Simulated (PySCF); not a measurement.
# C₃H₁₀AlN: core binding energies at several levels of theory, part 2 of 4

PySCF 2.14.0. Atoms count from 0. Earlier steps stand in the parts before.

## (5) X-ray photoelectron lines: PBE0, X2C

Job settings and geometry (Å):

```
{"job": {"kind": "xps", "xc": "PBE0"}, "charge": 0, "multiplicity": 1}
C     -1.634503     1.089021    -0.357845
C     -1.068151    -0.051984    -0.801945
C     -0.695619    -1.231204    -0.005667
Al     1.265418    -1.083918     0.471259
N      1.239083     0.877798     1.063265
H     -1.828082     1.928440    -1.030355
H     -2.001341     1.181219     0.671786
H     -0.772115    -0.080421    -1.860575
H     -1.277487    -1.307237     0.928662
H     -0.822176    -2.166966    -0.574410
H      2.271057    -1.023813    -0.779073
H      1.724639    -1.846430     1.807089
H      2.067659     1.403600     0.785760
H      0.421534     1.292356     0.582348
H      1.113676     1.001699     2.068041
```

With the program's defaults for keys left out, this is: delta-SCF UKS PBE0, pcX-2 on the ionised atom, pcseg-1 elsewhere, spin-free X2C.

The program printed:

```text
ground state, core basis on atom 0 (C), 155 functions
  cycle   1  E = -417.58898933  |g| = 4.13e-01
  cycle   2  E = -417.58937758  |g| = 4.27e-01
  cycle   3  E = -417.63781125  |g| = 4.74e-02
  cycle   4  E = -417.63833811  |g| = 2.49e-02
  cycle   5  E = -417.63847508  |g| = 7.87e-03
  cycle   6  E = -417.63849282  |g| = 9.43e-04
  cycle   7  E = -417.63849355  |g| = 2.62e-04
  E(ground) = -417.63834559 Eh
hole in C 1s of atom 0
  cycle   1  E = -406.43313927  |g| = 1.52e+00
  cycle   2  E = -405.81069370  |g| = 1.75e+00
  cycle   3  E = -406.94340551  |g| = 3.62e-01
  cycle   4  E = -406.98474235  |g| = 2.26e-01
  cycle   5  E = -407.01259075  |g| = 3.94e-02
  cycle   6  E = -407.01326136  |g| = 9.17e-03
  cycle   7  E = -407.01331131  |g| = 3.69e-03
  cycle   8  E = -407.01332481  |g| = 1.12e-03
  cycle   9  E = -407.01332769  |g| = 4.84e-04
  E(ion) = -407.01322294 Eh   <S^2> = 0.7693   hole on atom = 1.000   binding energy = 289.124 eV
ground state, core basis on atom 1 (C), 155 functions
  cycle   1  E = -417.63891798  |g| = 5.93e-02
  cycle   2  E = -417.63881067  |g| = 2.67e-02
  cycle   3  E = -417.63876138  |g| = 2.97e-02
  cycle   4  E = -417.63899065  |g| = 1.73e-03
  cycle   5  E = -417.63899019  |g| = 2.02e-04
  E(ground) = -417.63886938 Eh
hole in C 1s of atom 1
  cycle   1  E = -406.40772338  |g| = 1.52e+00
  cycle   2  E = -404.60872817  |g| = 2.06e+00
  cycle   3  E = -406.77414795  |g| = 5.27e-01
  cycle   4  E = -406.91318055  |g| = 3.54e-01
  cycle   5  E = -406.96814318  |g| = 1.35e-01
  cycle   6  E = -406.97761949  |g| = 3.75e-02
  cycle   7  E = -406.97842417  |g| = 7.65e-03
  cycle   8  E = -406.97854450  |g| = 4.34e-03
  cycle   9  E = -406.97864647  |g| = 3.02e-03
  cycle  10  E = -406.97872457  |g| = 2.07e-03
  cycle  11  E = -406.97873943  |g| = 7.60e-04
  cycle  12  E = -406.97874045  |g| = 1.95e-04
  E(ion) = -406.97862977 Eh   <S^2> = 0.8096   hole on atom = 1.000   binding energy = 290.080 eV
ground state, core basis on atom 2 (C), 155 functions
  cycle   1  E = -417.63835765  |g| = 5.83e-02
  cycle   2  E = -417.63834617  |g| = 1.55e-02
  cycle   3  E = -417.63834285  |g| = 1.58e-02
  cycle   4  E = -417.63840444  |g| = 5.15e-04
  cycle   5  E = -417.63840367  |g| = 2.17e-04
  E(ground) = -417.63816835 Eh
hole in C 1s of atom 2
  cycle   1  E = -406.44955779  |g| = 1.52e+00
  cycle   2  E = -405.99071460  |g| = 1.67e+00
  cycle   3  E = -406.97125137  |g| = 3.24e-01
  cycle   4  E = -406.99524349  |g| = 2.24e-01
  cycle   5  E = -407.02139192  |g| = 2.97e-02
  cycle   6  E = -407.02177626  |g| = 8.36e-03
  cycle   7  E = -407.02181571  |g| = 1.93e-03
  cycle   8  E = -407.02182024  |g| = 7.18e-04
  cycle   9  E = -407.02182088  |g| = 2.63e-04
  E(ion) = -407.02148489 Eh   <S^2> = 0.7627   hole on atom = 1.000   binding energy = 288.895 eV
ground state, core basis on atom 3 (Al), 166 functions
  cycle   1  E = -417.68023865  |g| = 1.77e-01
  cycle   2  E = -417.68028245  |g| = 2.41e-02
  cycle   3  E = -417.68026244  |g| = 2.18e-02
  cycle   4  E = -417.68036049  |g| = 5.92e-03
  cycle   5  E = -417.68036866  |g| = 9.64e-04
  cycle   6  E = -417.68036819  |g| = 9.38e-05
  E(ground) = -417.68040641 Eh
hole in Al 1s of atom 3
  cycle   1  E = -359.19773716  |g| = 4.02e+00
  cycle   2  E = -359.71881299  |g| = 1.75e+00
  cycle   3  E = -360.14231066  |g| = 3.91e-01
  cycle   4  E = -360.19943246  |g| = 2.13e-01
  cycle   5  E = -360.22347962  |g| = 6.57e-02
  cycle   6  E = -360.22570218  |g| = 1.32e-02
  cycle   7  E = -360.22578689  |g| = 4.52e-03
  cycle   8  E = -360.22579762  |g| = 6.37e-04
  cycle   9  E = -360.22579825  |g| = 2.87e-04
  E(ion) = -360.22586668 Eh   <S^2> = 0.7519   hole on atom = 1.000   binding energy = 1563.418 eV
hole in Al 2p of atom 3
  cycle   1  E = -414.49699063  |g| = 1.08e+00
  cycle   2  E = -414.59570382  |g| = 7.56e-01
  cycle   3  E = -414.76971964  |g| = 1.36e-01
  cycle   4  E = -414.77729788  |g| = 8.04e-02
  cycle   5  E = -414.78041281  |g| = 2.65e-02
  cycle   6  E = -414.78078550  |g| = 5.58e-03
  cycle   7  E = -414.78080342  |g| = 7.94e-04
  cycle   8  E = -414.78080350  |g| = 3.10e-04
  E(ion) = -414.78087136 Eh   <S^2> = 0.7519   hole on atom = 1.003   binding energy = 78.900 eV
  2p3/2 = 78.677 eV   2p1/2 = 79.105 eV
ground state, core basis on atom 4 (N), 155 functions
  cycle   1  E = -417.64785097  |g| = 7.31e-02
  cycle   2  E = -417.64783546  |g| = 2.05e-02
  cycle   3  E = -417.64782666  |g| = 2.21e-02
  cycle   4  E = -417.64792472  |g| = 1.42e-03
  cycle   5  E = -417.64792530  |g| = 4.46e-04
  E(ground) = -417.64803244 Eh
hole in N 1s of atom 4
  cycle   1  E = -402.02438331  |g| = 1.86e+00
  cycle   2  E = -401.37665791  |g| = 2.00e+00
  cycle   3  E = -402.63511198  |g| = 3.82e-01
  cycle   4  E = -402.68429877  |g| = 1.86e-01
  cycle   5  E = -402.70411972  |g| = 4.22e-02
  cycle   6  E = -402.70500149  |g| = 8.83e-03
  cycle   7  E = -402.70503525  |g| = 4.09e-03
  cycle   8  E = -402.70504521  |g| = 1.44e-03
  cycle   9  E = -402.70504604  |g| = 7.24e-04
  cycle  10  E = -402.70504695  |g| = 2.32e-04
  E(ion) = -402.70527414 Eh   <S^2> = 0.7608   hole on atom = 1.000   binding energy = 406.613 eV
```

Wall time 48 s (1 thread of Arm Neoverse V1, shared host); peak memory 0.7 GiB.

The holes in one table. −ε is the ground-state orbital energy:

| hole | stands for | environment | ΔSCF (eV; 2p as the shell's mean) | −ε (eV) | ⟨S²⟩ |
| --- | --- | --- | --- | --- | --- |
| C1s on C0 | C0 | terminal =CH2 carbon | 289.12 | 277.9 | 0.769 |
| C1s on C1 | C1 | alkene CH | 290.08 | 278.6 | 0.810 |
| C1s on C2 | C2 | allylic sp3 CH2 bonded to Al | 288.89 | 277.5 | 0.763 |
| Al1s on Al3 | Al3 | aluminium bonded to C, N, 2 H | 1563.42 | 1529.5 | 0.752 |
| Al2p on Al3 | Al3 | aluminium bonded to C, N, 2 H | 78.82 | 72.3 | 0.752 |
| N1s on N4 | N4 | donor nitrogen of a Lewis adduct | 406.61 | 393.3 | 0.761 |

With the spin-orbit splitting: Al3 2p3/2 78.68, 2p1/2 79.11 eV. The table gives each 2p level as the mean over the whole 2p shell (two parts 2p3/2, one part 2p1/2), which differs a little from the single hole in the log.

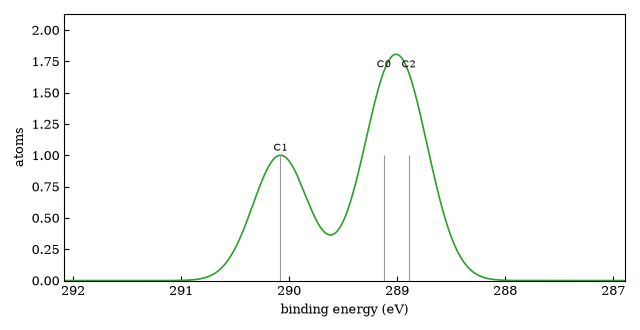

The C1s photoelectron lines, weighted by the number of atoms. Lines are broadened to a width of 0.60 eV (Gaussian).

## (6) Core holes by ΔSCF: PBE, X2C

Settings changed since step 5:

```diff
@@ -1,2 +1,2 @@
-{"job": {"kind": "xps", "xc": "PBE0"}, "charge": 0, "multiplicity": 1}
+{"job": {"kind": "xps", "xc": "PBE"}, "charge": 0, "multiplicity": 1}
 C     -1.634503     1.089021    -0.357845
```

Level: delta-SCF UKS PBE, pcX-2 on the ionised atom, pcseg-1 elsewhere, spin-free X2C.

The program printed:

```text
ground state, core basis on atom 0 (C), 155 functions
  cycle   1  E = -417.49255816  |g| = 5.89e-01
  cycle   2  E = -417.36349303  |g| = 9.02e-01
  cycle   3  E = -417.58896896  |g| = 1.00e-01
  cycle   4  E = -417.59132802  |g| = 6.41e-02
  cycle   5  E = -417.59231221  |g| = 1.83e-02
  cycle   6  E = -417.59242416  |g| = 4.00e-03
  cycle   7  E = -417.59242780  |g| = 1.27e-03
  cycle   8  E = -417.59242869  |g| = 1.91e-04
  E(ground) = -417.59228341 Eh
hole in C 1s of atom 0
  cycle   1  E = -406.40027729  |g| = 1.53e+00
  cycle   2  E = -403.42355107  |g| = 2.50e+00
  cycle   3  E = -406.75139833  |g| = 5.51e-01
  cycle   4  E = -406.80248627  |g| = 5.54e-01
  cycle   5  E = -406.96909426  |g| = 1.50e-01
  cycle   6  E = -406.98058923  |g| = 3.94e-02
  cycle   7  E = -406.98119856  |g| = 2.20e-02
  cycle   8  E = -406.98145068  |g| = 3.84e-03
  cycle   9  E = -406.98146159  |g| = 6.93e-04
  cycle  10  E = -406.98146103  |g| = 2.46e-04
  E(ion) = -406.98136417 Eh   <S^2> = 0.7648   hole on atom = 1.000   binding energy = 288.738 eV
ground state, core basis on atom 1 (C), 155 functions
  cycle   1  E = -417.59255794  |g| = 7.38e-02
  cycle   2  E = -417.59211561  |g| = 4.55e-02
  cycle   3  E = -417.59155087  |g| = 6.37e-02
  cycle   4  E = -417.59264367  |g| = 7.87e-03
  cycle   5  E = -417.59266119  |g| = 5.75e-04
  cycle   6  E = -417.59266275  |g| = 1.79e-04
  E(ground) = -417.59253989 Eh
hole in C 1s of atom 1
  cycle   1  E = -406.37715014  |g| = 1.53e+00
  cycle   2  E = -403.86306532  |g| = 2.41e+00
  cycle   3  E = -406.64711589  |g| = 6.24e-01
  cycle   4  E = -406.67086564  |g| = 6.78e-01
  cycle   5  E = -406.91168933  |g| = 2.48e-01
  cycle   6  E = -406.94574655  |g| = 8.29e-02
  cycle   7  E = -406.94931378  |g| = 2.05e-02
  cycle   8  E = -406.94951631  |g| = 4.06e-03
  cycle   9  E = -406.94953053  |g| = 2.21e-03
  cycle  10  E = -406.94953497  |g| = 1.10e-03
  cycle  11  E = -406.94953643  |g| = 4.34e-04
  E(ion) = -406.94943059 Eh   <S^2> = 0.7737   hole on atom = 1.000   binding energy = 289.614 eV
ground state, core basis on atom 2 (C), 155 functions
  cycle   1  E = -417.59202207  |g| = 7.23e-02
  cycle   2  E = -417.59194098  |g| = 2.31e-02
  cycle   3  E = -417.59182197  |g| = 3.18e-02
  cycle   4  E = -417.59207265  |g| = 1.22e-03
  cycle   5  E = -417.59207317  |g| = 3.38e-04
  E(ground) = -417.59181637 Eh
hole in C 1s of atom 2
  cycle   1  E = -406.41312183  |g| = 1.53e+00
  cycle   2  E = -405.26271680  |g| = 2.11e+00
  cycle   3  E = -406.85113986  |g| = 5.07e-01
  cycle   4  E = -406.84311033  |g| = 5.01e-01
  cycle   5  E = -406.98506546  |g| = 6.94e-02
  cycle   6  E = -406.98708565  |g| = 2.44e-02
  cycle   7  E = -406.98740456  |g| = 4.68e-03
  cycle   8  E = -406.98741586  |g| = 1.16e-03
  cycle   9  E = -406.98741687  |g| = 3.24e-04
  E(ion) = -406.98703683 Eh   <S^2> = 0.7605   hole on atom = 1.000   binding energy = 288.571 eV
ground state, core basis on atom 3 (Al), 166 functions
  cycle   1  E = -417.63434410  |g| = 2.27e-01
  cycle   2  E = -417.63436402  |g| = 3.76e-02
  cycle   3  E = -417.63430807  |g| = 3.36e-02
  cycle   4  E = -417.63448376  |g| = 1.15e-02
  cycle   5  E = -417.63451797  |g| = 2.80e-03
  cycle   6  E = -417.63452101  |g| = 4.61e-04
  E(ground) = -417.63457264 Eh
hole in Al 1s of atom 3
  cycle   1  E = -359.17628949  |g| = 4.05e+00
  cycle   2  E = -358.90291856  |g| = 2.31e+00
  cycle   3  E = -359.42212421  |g| = 1.07e+00
  cycle   4  E = -360.04239818  |g| = 5.21e-01
  cycle   5  E = -360.16162585  |g| = 3.07e-01
  cycle   6  E = -360.20518047  |g| = 1.28e-01
  cycle   7  E = -360.21324551  |g| = 3.94e-02
  cycle   8  E = -360.21413387  |g| = 8.10e-03
  cycle   9  E = -360.21416527  |g| = 2.24e-03
  cycle  10  E = -360.21416859  |g| = 4.88e-04
  E(ion) = -360.21425469 Eh   <S^2> = 0.7515   hole on atom = 1.000   binding energy = 1562.486 eV
hole in Al 2p of atom 3
  cycle   1  E = -414.45406547  |g| = 1.09e+00
  cycle   2  E = -414.25030571  |g| = 1.09e+00
  cycle   3  E = -414.66453907  |g| = 3.40e-01
  cycle   4  E = -414.72352889  |g| = 1.77e-01
  cycle   5  E = -414.73559916  |g| = 1.02e-01
  cycle   6  E = -414.74120032  |g| = 2.34e-02
  cycle   7  E = -414.74153093  |g| = 2.62e-03
  cycle   8  E = -414.74153372  |g| = 1.16e-03
  cycle   9  E = -414.74153501  |g| = 4.35e-04
  E(ion) = -414.74162142 Eh   <S^2> = 0.7514   hole on atom = 1.003   binding energy = 78.721 eV
  2p3/2 = 78.481 eV   2p1/2 = 78.920 eV
ground state, core basis on atom 4 (N), 155 functions
  cycle   1  E = -417.60154964  |g| = 9.20e-02
  cycle   2  E = -417.60138257  |g| = 3.67e-02
  cycle   3  E = -417.60120942  |g| = 4.73e-02
  cycle   4  E = -417.60168495  |g| = 6.54e-03
  cycle   5  E = -417.60169592  |g| = 2.41e-03
  cycle   6  E = -417.60169857  |g| = 2.29e-04
  E(ground) = -417.60188378 Eh
hole in N 1s of atom 4
  cycle   1  E = -401.99141362  |g| = 1.87e+00
  cycle   2  E = -396.26343735  |g| = 3.35e+00
  cycle   3  E = -402.37299733  |g| = 6.53e-01
  cycle   4  E = -402.44138876  |g| = 6.10e-01
  cycle   5  E = -402.65027954  |g| = 2.06e-01
  cycle   6  E = -402.67068702  |g| = 8.21e-02
  cycle   7  E = -402.67406206  |g| = 2.29e-02
  cycle   8  E = -402.67440332  |g| = 4.86e-03
  cycle   9  E = -402.67441717  |g| = 2.35e-03
  cycle  10  E = -402.67442030  |g| = 5.82e-04
  cycle  11  E = -402.67442026  |g| = 9.84e-05
  E(ion) = -402.67473186 Eh   <S^2> = 0.7590   hole on atom = 1.000   binding energy = 406.188 eV
```

It took 28 s on 1 thread of Arm Neoverse V1, shared host; peak memory 0.63 GiB.

Binding energies by hole, beside the orbital energy of the ground state; the difference holds orbital relaxation and, for a density functional, its self-interaction error:

| hole | stands for | environment | ΔSCF (eV; 2p as the shell's mean) | −ε (eV) | ⟨S²⟩ |
| --- | --- | --- | --- | --- | --- |
| C1s on C0 | C0 | terminal =CH2 carbon | 288.74 | 268.7 | 0.765 |
| C1s on C1 | C1 | alkene CH | 289.61 | 269.3 | 0.774 |
| C1s on C2 | C2 | allylic sp3 CH2 bonded to Al | 288.57 | 268.3 | 0.761 |
| Al1s on Al3 | Al3 | aluminium bonded to C, N, 2 H | 1562.49 | 1508.2 | 0.751 |
| Al2p on Al3 | Al3 | aluminium bonded to C, N, 2 H | 78.63 | 67.5 | 0.751 |
| N1s on N4 | N4 | donor nitrogen of a Lewis adduct | 406.19 | 382.4 | 0.759 |

With the spin-orbit splitting: Al3 2p3/2 78.48, 2p1/2 78.92 eV. The table gives each 2p level as the mean over the whole 2p shell (two parts 2p3/2, one part 2p1/2), which differs a little from the single hole in the log.

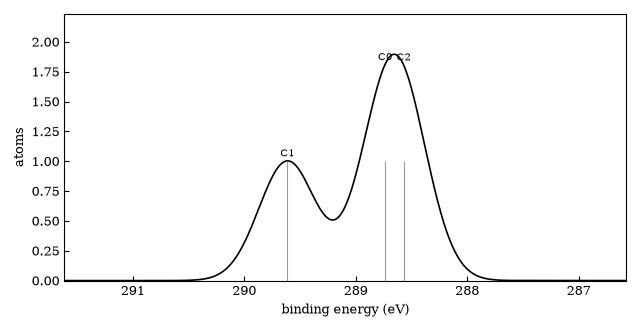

The C1s photoelectron lines, weighted by the number of atoms. Lines are broadened to a width of 0.60 eV (Gaussian).

(Part 2 of 4 ends here.)
